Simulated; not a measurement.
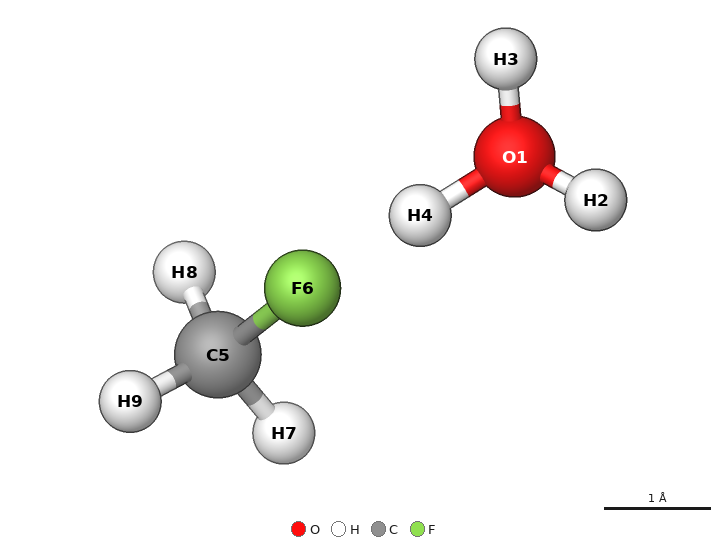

Charge +1, singlet. Computed geometry: PBE0-D4/def2-TZVP optimisation.

Describe the coordination of atom 1.

Answer. O1 has 3 neighbours (H2 at 0.97, H3 at 0.97, H4 at 1.06 Å); the arrangement is trigonal pyramidal.

What is the geometry at C5?

Answer. C5 has 4 neighbours (F6 at 1.45, H7 at 1.09, H8 at 1.09, H9 at 1.09 Å); the arrangement is tetrahedral.

The PBE0-D4/def2-TZVP relaxation behind this (9 atoms in its input) needed 7 s (wall time) on 4 threads of Arm Neoverse V2. The host was shared, so the time is rough. The program was a development build.
